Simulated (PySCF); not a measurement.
## Geometry relaxation of GeH$_{4}$O (part 1 of 2)

- system: GeH$_{4}$O
- method: RKS PBE0-D4/def2-TZVP, density fitting (PySCF 2.14.0)

The geometry is a transition state displaced along its imaginary mode. The reaction was set up to form O2–H3 and to break Ge1–O2 and Ge1–H3 (atoms counted from 1 in the order of the input); sticks are drawn by distance alone.

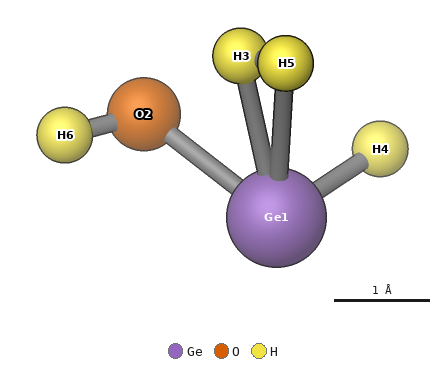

**Figure 1.** The starting structure (ball-and-stick view, seen at a tilt; atoms are numbered from 1 in the order of the input). Sticks mark near contacts. Bond lengths as drawn: Ge–H 1.60 to 1.94 Å, Ge–O 1.89 Å, H–H 0.63 Å and H–O 0.96 Å.

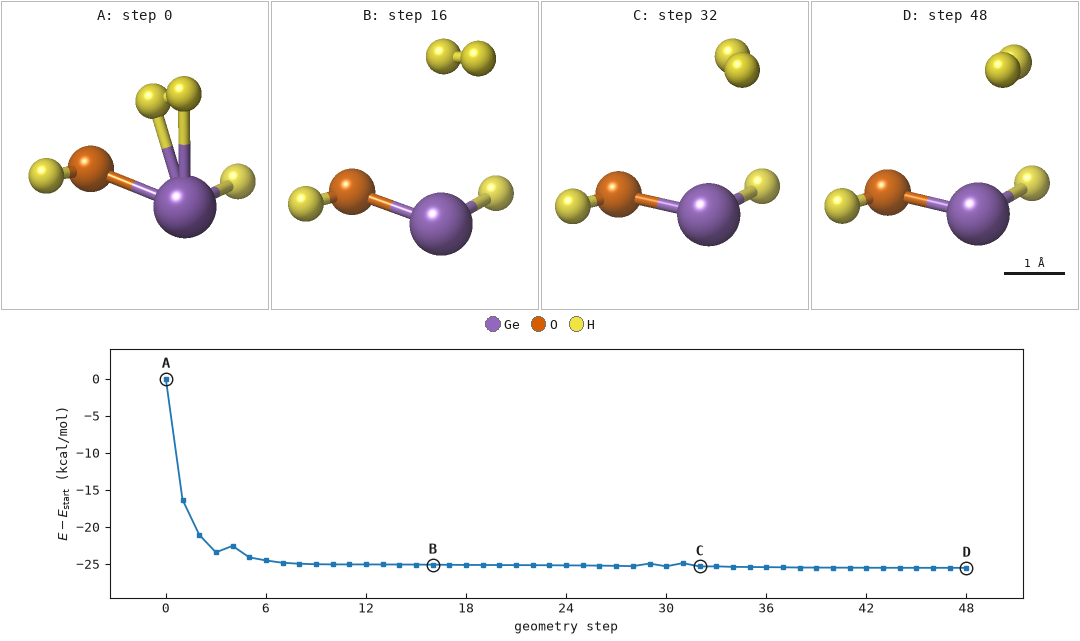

**Figure 2.** Frames of the relaxation (ball-and-stick view, seen at a tilt) above the curves, on which the letters mark them (the first geometry is step 0 here and step 1 in the log).

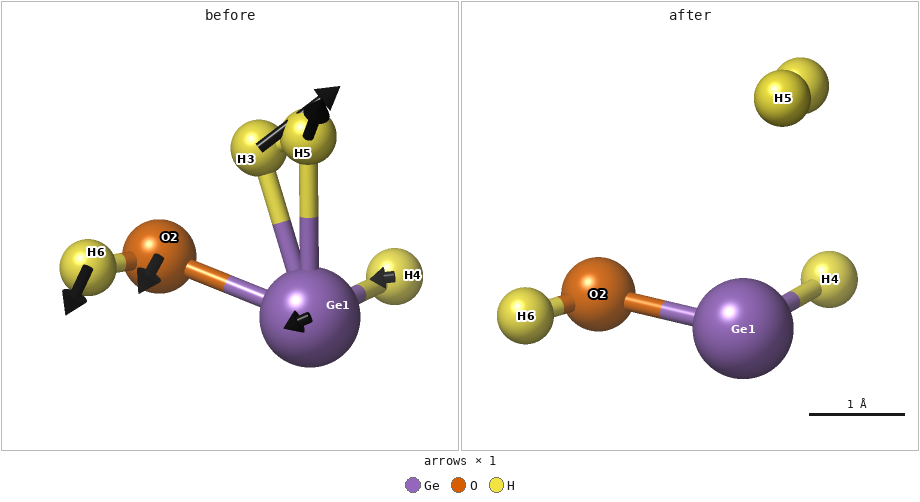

**Figure 3.** Before (left) and after (right) the relaxation, at one scale (ball-and-stick view, seen at a tilt). The black arrows give the displacements, at true length. The largest move after the best rigid fit is that of H3, 1.08 Å. Largest moves by element: H 1.08 Å, O 0.48 Å, Ge 0.32 Å. Among the contacts that change: Ge1–H3 1.857 → 2.630 Å, Ge1–H5 1.940 → 2.613 Å, H3–H5 0.634 → 0.753 Å, Ge1–O2 1.889 → 1.794 Å. After 48 geometry steps the energy has fallen by 25.5 kcal/mol. The largest force component goes from 6 to 0.0051 eV/Å. (Atoms are counted from 1 in the order of the input.)

The input and output of the run follow.

Input
```python
import json, numpy as np
from pyscf import gto, scf, dft, mp, cc
EV, BOHR = 27.211386245988, 0.529177210903
mol = gto.M(atom="""
Ge 0.188458 0.499564 -0.966511
O -0.808957 -0.792423 -0.015762
H 0.606449 -0.063655 0.753088
H -0.572298 1.712328 -0.254739
H 1.106556 0.325145 0.733665
H -0.520207 -1.680959 -0.249841
""", basis="def2-tzvp", charge=0, spin=0, max_memory=7225, verbose=0)
def mean_field(mol, dm=None):
    mf = dft.RKS(mol, xc="pbe0").density_fit()
    mf.conv_tol = 1e-9; mf.grids.level = 4
    mf.kernel(dm0=dm)
    if not mf.converged: mf = mf.newton().run(mf.mo_coeff, mf.mo_occ)
    assert mf.converged
    return mf
def d4(mol):
    from pyscf.dispersion.dftd4 import DFTD4Dispersion
    real = gto.M(atom=[(mol.atom_pure_symbol(i), mol.atom_coord(i)) for i in range(6)], unit='B', charge=mol.charge, spin=None, basis='def2-svp', verbose=0)
    r = DFTD4Dispersion(real, xc="pbe0", atm=True).get_dispersion(grad=True); return r["energy"], r["gradient"]
def energy_and_gradient(mol, dm=None):
    mf = mean_field(mol, dm); e, g = d4(mol)
    return mf, (mf.e_tot + e) * EV, (mf.nuc_grad_method().kernel()[:6] + g) * EV / BOHR
out = {}
# rational-function steps on a BFGS-updated Hessian; the first Hessian (eV/A^2) comes from GFN2-xTB
H = np.load("h0.npy"); x = mol.atom_coords(unit="A").ravel(); dm = old = None; trust = 0.2; steps = []
for it in range(90):
    mol.set_geom_(x.reshape(-1, 3), unit="A"); mf, e, g = energy_and_gradient(mol, dm); g = g.ravel(); dm = mf.make_rdm1()
    print(f"relax step {it + 1}: E = {e:.6f} eV, largest force component {abs(g).max():.4f} eV/A", flush=True); steps.append([e, x.reshape(-1, 3).tolist(), (-g).reshape(-1, 3).tolist()])
    if abs(g).max() < 0.008: out['converged'] = True; break
    if old is not None:
        s, z = x - old[0], g - old[1]
        if s @ z > 1e-8: H = H + np.outer(z, z) / (s @ z) - np.outer(H @ s, H @ s) / (s @ H @ s)
        trust = max(0.03, trust / 2) if e > old[2] + 1e-4 else min(0.35, trust * 1.3)
    w, V = np.linalg.eigh(H); w = np.maximum(abs(w), 0.08); f = V.T @ g; M = np.diag(np.append(w, 0.0)); M[-1, :-1] = M[:-1, -1] = f
    dx = V @ (-f / (w - np.linalg.eigvalsh(M)[0])); big = np.linalg.norm(dx.reshape(-1, 3), axis=1).max(); dx *= min(1, trust / big)
    old = (x, g, e); x = x + dx
out.update(energy=e, forces=steps[-1][2], positions=steps[-1][1], steps=steps)
out['s2'] = mf.spin_square()[0]; out['nelec'] = mol.nelec
print(f"Total energy {out['energy']:.6f} eV, <S^2> {out['s2']:.4f}")
json.dump(out, open("out.json", "w"), default=float)
```

Command:
```bash
OMP_NUM_THREADS=4 python run.py
```

The program's output
```
relax step 1: E = -58619.916750 eV, largest force component 6.0190 eV/A
relax step 2: E = -58620.624335 eV, largest force component 2.0035 eV/A
relax step 3: E = -58620.829027 eV, largest force component 0.9258 eV/A
relax step 4: E = -58620.932603 eV, largest force component 0.8261 eV/A
relax step 5: E = -58620.894618 eV, largest force component 1.6882 eV/A
relax step 6: E = -58620.961719 eV, largest force component 1.3750 eV/A
relax step 7: E = -58620.979818 eV, largest force component 0.3376 eV/A
relax step 8: E = -58620.993585 eV, largest force component 0.0632 eV/A
relax step 9: E = -58620.999142 eV, largest force component 0.0948 eV/A
relax step 10: E = -58621.002046 eV, largest force component 0.0681 eV/A
relax step 11: E = -58621.002972 eV, largest force component 0.0246 eV/A
relax step 12: E = -58621.003128 eV, largest force component 0.0222 eV/A
relax step 13: E = -58621.003234 eV, largest force component 0.0194 eV/A
relax step 14: E = -58621.003399 eV, largest force component 0.0176 eV/A
relax step 15: E = -58621.003723 eV, largest force component 0.0294 eV/A
relax step 16: E = -58621.004108 eV, largest force component 0.0351 eV/A
relax step 17: E = -58621.004678 eV, largest force component 0.0500 eV/A
relax step 18: E = -58621.005474 eV, largest force component 0.0453 eV/A
relax step 19: E = -58621.006188 eV, largest force component 0.0708 eV/A
relax step 20: E = -58621.006389 eV, largest force component 0.0873 eV/A
relax step 21: E = -58621.006869 eV, largest force component 0.0350 eV/A
relax step 22: E = -58621.007164 eV, largest force component 0.0513 eV/A
relax step 23: E = -58621.007589 eV, largest force component 0.0665 eV/A
relax step 24: E = -58621.007927 eV, largest force component 0.0819 eV/A
relax step 25: E = -58621.008819 eV, largest force component 0.0545 eV/A
relax step 26: E = -58621.009210 eV, largest force component 0.1010 eV/A
relax step 27: E = -58621.010147 eV, largest force component 0.0851 eV/A
relax step 28: E = -58621.011496 eV, largest force component 0.0580 eV/A
relax step 29: E = -58621.013274 eV, largest force component 0.1695 eV/A
relax step 30: E = -58620.998044 eV, largest force component 0.8840 eV/A
relax step 31: E = -58621.014296 eV, largest force component 0.3192 eV/A
relax step 32: E = -58620.995420 eV, largest force component 0.7632 eV/A
relax step 33: E = -58621.015208 eV, largest force component 0.1086 eV/A
relax step 34: E = -58621.014473 eV, largest force component 0.4282 eV/A
relax step 35: E = -58621.017447 eV, largest force component 0.0836 eV/A
relax step 36: E = -58621.018195 eV, largest force component 0.0876 eV/A
relax step 37: E = -58621.019106 eV, largest force component 0.1605 eV/A
relax step 38: E = -58621.020057 eV, largest force component 0.1038 eV/A
relax step 39: E = -58621.021239 eV, largest force component 0.0605 eV/A
relax step 40: E = -58621.021697 eV, largest force component 0.0566 eV/A
relax step 41: E = -58621.021957 eV, largest force component 0.0528 eV/A
relax step 42: E = -58621.022232 eV, largest force component 0.0667 eV/A
relax step 43: E = -58621.022544 eV, largest force component 0.0341 eV/A
relax step 44: E = -58621.022794 eV, largest force component 0.0567 eV/A
relax step 45: E = -58621.022858 eV, largest force component 0.0609 eV/A
relax step 46: E = -58621.023029 eV, largest force component 0.0123 eV/A
relax step 47: E = -58621.023057 eV, largest force component 0.0138 eV/A
relax step 48: E = -58621.023073 eV, largest force component 0.0088 eV/A
relax step 49: E = -58621.023085 eV, largest force component 0.0051 eV/A
Total energy -58621.023085 eV, <S^2> 0.0000
```

Trajectory as extended XYZ (Å, eV, eV/Å), 33 of the 49 frames kept, from step=1 to step=49
```
6
Properties=species:S:1:pos:R:3:forces:R:3 step=1 energy=-58619.91675
Ge    0.1885    0.4996   -0.9665   -0.8437  -0.5187  -0.4309
O    -0.8090   -0.7924   -0.0158   -0.3668  -0.0157  -0.8782
H     0.6064   -0.0637    0.7531   -4.7034  -3.9280   1.0662
H    -0.5723    1.7123   -0.2547    0.0403  -0.1154   0.0246
H     1.1066    0.3251    0.7337    6.0190   4.4389   0.3522
H    -0.5202   -1.6810   -0.2498   -0.1447   0.1385  -0.1344
6
Properties=species:S:1:pos:R:3:forces:R:3 step=3 energy=-58620.82903
Ge    0.0675    0.4162   -1.0660   -0.5986  -0.9258   0.3339
O    -0.9282   -0.8389   -0.1032    0.3803   0.7630  -0.6309
H     0.7897    0.0239    0.9691    0.3369   0.2242   0.1944
H    -0.6390    1.6290   -0.3335   -0.0865   0.1077   0.0907
H     1.3859    0.4945    0.8955   -0.0319  -0.0817   0.1117
H    -0.6740   -1.7263   -0.3627    0.0002  -0.0882  -0.1002
6
Properties=species:S:1:pos:R:3:forces:R:3 step=4 energy=-58620.93260
Ge    0.0012    0.3473   -1.0857    0.0032   0.1238  -0.2148
O    -0.9240   -0.8547   -0.1291   -0.1814  -0.8261  -0.2853
H     0.9050    0.1028    1.0575    0.4245   0.2995   0.1063
H    -0.6954    1.5789   -0.3433    0.0412   0.0070   0.0291
H     1.4958    0.5783    0.9631   -0.2461  -0.2315   0.0798
H    -0.7788   -1.7577   -0.4650   -0.0408   0.6268   0.2842
6
Properties=species:S:1:pos:R:3:forces:R:3 step=5 energy=-58620.89462
Ge   -0.0722    0.3098   -1.1554    0.8496   1.1770  -0.7974
O    -1.0130   -0.8662   -0.2872   -0.3242  -1.6882   0.9034
H     0.9612    0.1209    1.1695    0.3947   0.3610   0.0201
H    -0.8075    1.5479   -0.4507   -0.0567   0.0069  -0.0991
H     1.5282    0.6209    1.0605   -0.3298  -0.3091   0.0823
H    -0.5896   -1.7413   -0.3435   -0.5325   0.4519  -0.1092
6
Properties=species:S:1:pos:R:3:forces:R:3 step=7 energy=-58620.97982
Ge   -0.0198    0.3264   -1.1407   -0.1957  -0.3178   0.0921
O    -0.9427   -0.9291   -0.2126    0.1908  -0.0915  -0.3376
H     0.9654    0.2031    1.1786    0.1413   0.1224   0.0644
H    -0.8201    1.5110   -0.4400   -0.0028   0.0689   0.0550
H     1.5242    0.7021    1.0893   -0.0847  -0.0867   0.0162
H    -0.6900   -1.8206   -0.4903   -0.0479   0.3052   0.1089
6
Properties=species:S:1:pos:R:3:forces:R:3 step=9 energy=-58620.99914
Ge   -0.0589    0.2680   -1.1940    0.0425   0.0948  -0.0628
O    -0.9791   -0.9564   -0.2671   -0.0761  -0.0142   0.0582
H     1.0304    0.2767    1.2578    0.0529   0.0471   0.0398
H    -0.8065    1.4846   -0.4717    0.0011  -0.0213  -0.0108
H     1.5844    0.7715    1.1502   -0.0299  -0.0397  -0.0075
H    -0.7188   -1.8467   -0.5133    0.0103  -0.0667  -0.0179
6
Properties=species:S:1:pos:R:3:forces:R:3 step=10 energy=-58621.00205
Ge   -0.0811    0.2473   -1.2250    0.0345   0.0681  -0.0375
O    -0.9834   -0.9792   -0.2830   -0.0509  -0.0372   0.0448
H     1.0755    0.3231    1.2955    0.0380   0.0386   0.0241
H    -0.8345    1.4584   -0.5007    0.0014  -0.0109  -0.0106
H     1.6221    0.8213    1.1724   -0.0291  -0.0371  -0.0107
H    -0.7204   -1.8712   -0.5237    0.0067  -0.0213  -0.0113
6
Properties=species:S:1:pos:R:3:forces:R:3 step=11 energy=-58621.00297
Ge   -0.0984    0.2383   -1.2457    0.0080   0.0118  -0.0007
O    -0.9861   -0.9975   -0.2969   -0.0026  -0.0121   0.0011
H     1.1073    0.3524    1.3203    0.0184   0.0233   0.0182
H    -0.8597    1.4424   -0.5198   -0.0036  -0.0049  -0.0034
H     1.6479    0.8533    1.1865   -0.0175  -0.0246  -0.0148
H    -0.7139   -1.8869   -0.5393   -0.0024   0.0067  -0.0017
6
Properties=species:S:1:pos:R:3:forces:R:3 step=13 energy=-58621.00323
Ge   -0.1051    0.2478   -1.2569   -0.0058  -0.0075   0.0139
O    -0.9883   -1.0039   -0.3232    0.0096   0.0060  -0.0091
H     1.1304    0.3593    1.3359   -0.0020   0.0065   0.0182
H    -0.8844    1.4375   -0.5264    0.0006  -0.0012  -0.0018
H     1.6676    0.8607    1.1949   -0.0024  -0.0083  -0.0194
H    -0.7070   -1.8892   -0.5703    0.0004   0.0052  -0.0031
```

Time and hardware: the PBE0-D4/def2-TZVP run behind this (6 atoms in its input) needed 2.6 min (wall time) on 4 threads of Arm Neoverse V2. The host was shared with other jobs.
